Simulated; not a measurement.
# H-SiC-H chair bilayer, AA: gap against displacement field D/eps0, fitted and tested on a withheld row

System: H-SiC-H chair bilayer, AA, 4 H, 2 C and 2 Si in the cell. Cell as run: a = 3.109, b = 3.109, c = 46.511 Å, angles 90.0, 90.0, 120.0°, 8 atoms. From the study “The H-SiC-H chair bilayer (AA) between two gates”.

Method: plane-wave DFT, PBE-D3(BJ), built-in PAW; response to a displacement field between two gates. The program's warnings: xc potential rough in thin density.

The smaller of the gaps on the path and on the k-mesh, counted as 0 under 0.03 eV.

Results; the value marked ? is withheld:

```csv
displacement field D/eps0 (V/nm),gap (eV)
0,2.3888
0.54285,2.3100
1.0857,2.2312
2.1714,?
4.3428,1.7591
```

Q: What gap should the row at displacement field D/eps0 = 2.1714 V/nm hold? Fit a suitable law to the other rows.

**Law.** A field shifts band edges to first order where they sit on different layers and to second order through mixing, so the gap is fitted as a parabola in the field. In symbols, E_g = c0 + c1 D + c2 D², with gap in eV.

**Fit.** Least squares on 4 rows gives c0 = 2.3888, c1 = -0.145211 and c2 = 4.8787e-5.

```csv
displacement field D/eps0 (V/nm),computed,fit,computed − fit
0,2.3888,2.38880,0.00000
0.54285,2.3100,2.30999,0.00001
1.0857,2.2312,2.23120,0.00000
4.3428,1.7591,1.75910,0.00000
```

The linear term is -0.145 eV per V/nm and the quadratic one 4.9e-5 eV per (V/nm)².

**Prediction.** At displacement field D/eps0 = 2.1714 V/nm the law predicts 2.07372 eV. The computed value is 2.0737 eV, within one unit of its last digit of the prediction. The row lies between fitted rows, so this is an interpolation.

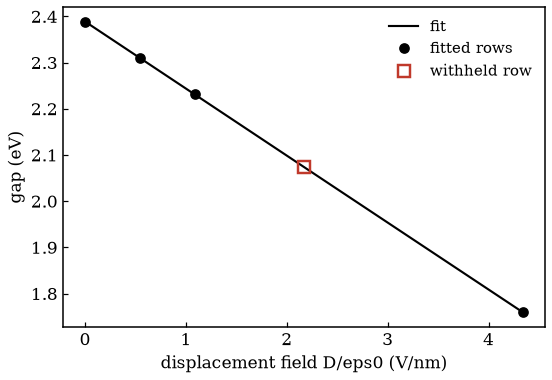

The rows, the fitted law and the withheld row.

Measured cost of this study's runs, whether or not they are used above (PBE-D3(BJ), SiH2C, 8 atoms, k-mesh 30×30×1, cutoff 420 eV), all on 2 threads of Arm Neoverse N1, shared host:

| run | runs | wall time |
| --- | --- | --- |
| SCF, bands and DOS | 3 | 1.8 to 2.1 min each |
| SCF and bands | 2 | 2 min each |

[Logs are printed without paths, hosts, clocks, repeated set-up lines and the standing remarks that a program may print on its own settings, such as how far it seeks lower states.]

[Hosts, paths, dates, database ids (printed as entryN), source tags and the programs' standing remarks are cut or masked in the printed files.]

[Maps of the electrostatic potential energy from the program leave out the sawtooth potential of an applied field or a dipole correction, so their vacuum need not be flat; planar profiles and work functions include it.]
